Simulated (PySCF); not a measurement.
C7H18AlN

```yaml
atoms:
  - { symbol: C, position_ang: [3.4472, -0.0837, -0.3889] }
  - { symbol: C, position_ang: [2.1901, -0.6096, 0.2897] }
  - { symbol: C, position_ang: [0.9318, -0.0536, -0.3879] }
  - { symbol: Al, position_ang: [0.3149, 1.8565, -0.0325] }
  - { symbol: N, position_ang: [-1.3220, 0.5946, 0.1481] }
  - { symbol: C, position_ang: [-1.9611, 0.5673, -1.1568] }
  - { symbol: C, position_ang: [-2.3165, 0.6628, 1.2056] }
  - { symbol: C, position_ang: [-0.3515, -0.5158, 0.3399] }
  - { symbol: C, position_ang: [-0.8601, -1.8933, -0.0621] }
  - { symbol: H, position_ang: [4.3427, -0.4332, 0.1207] }
  - { symbol: H, position_ang: [3.4364, 1.0068, -0.3722] }
  - { symbol: H, position_ang: [3.4906, -0.4089, -1.4264] }
  - { symbol: H, position_ang: [2.1987, -0.2956, 1.3381] }
  - { symbol: H, position_ang: [2.1984, -1.7058, 0.2710] }
  - { symbol: H, position_ang: [0.9141, -0.4579, -1.4118] }
  - { symbol: H, position_ang: [-0.0895, 2.8959, -1.1157] }
  - { symbol: H, position_ang: [0.5354, 2.3441, 1.4341] }
  - { symbol: H, position_ang: [-1.1877, 0.5172, -1.9239] }
  - { symbol: H, position_ang: [-2.6504, -0.2743, -1.2671] }
  - { symbol: H, position_ang: [-2.5119, 1.4980, -1.2977] }
  - { symbol: H, position_ang: [-2.9732, 1.5144, 1.0318] }
  - { symbol: H, position_ang: [-1.8109, 0.8113, 2.1592] }
  - { symbol: H, position_ang: [-2.9257, -0.2456, 1.2569] }
  - { symbol: H, position_ang: [-0.1398, -0.5227, 1.4153] }
  - { symbol: H, position_ang: [-0.9817, -1.9712, -1.1402] }
  - { symbol: H, position_ang: [-0.1306, -2.6375, 0.2477] }
  - { symbol: H, position_ang: [-1.8078, -2.1338, 0.4188] }
```

Geometry: GFN2-xTB.

Level of theory: PySCF, PBE0/pcSseg-1, SCF density, gas phase, non-relativistic.

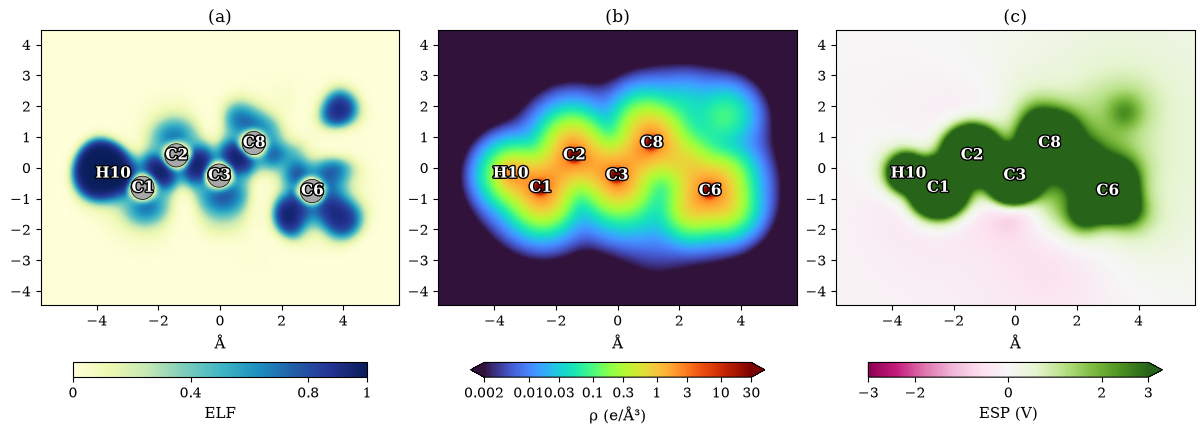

Figure 1. (a) electron localisation function; (b) electron density; (c) molecular electrostatic potential on the plane of atoms C1, C2 and C3. Grey discs cover the atomic cores in the ELF map.

> Interpret the plot.

The section cuts through C and H sites.
C–C (1.52 Å): ρ is about 1.6 e/Å³ halfway; the ELF peaks at about 0.95 between the atoms: localised, covalent bonding.
C–H (1.09 Å): ρ at the midpoint is about 2 e/Å³; the ELF climbs to about 1 towards the hydrogen, as it does in any bond to H; a covalent bond by its length.
In this plane, outside the dense part of the molecule, the potential is most negative (−0.8 V) near C3.

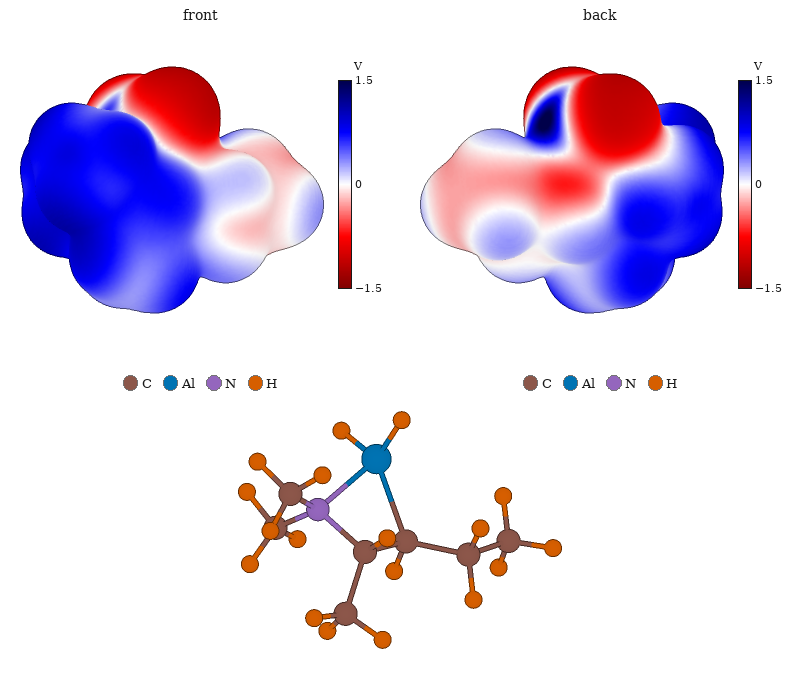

Figure 2. The electrostatic potential painted on the density surface at 0.002 e/bohr³, seen from the front and from behind; the colour scale runs from red (negative) to blue (positive). The bare structure is drawn below in the same view.

> Describe the electrostatic potential map.

The most negative region (about −1.2 V) lies over H16 and H17, the most positive (about +1.4 V) over Al4.

Timing: the PBE0/pcSseg-1 NMR shielding run behind this (27 atoms in its input) needed 79 s (wall time) on one thread of Arm Neoverse V1, with a peak memory of 1.2 GiB. The host was shared with other jobs.
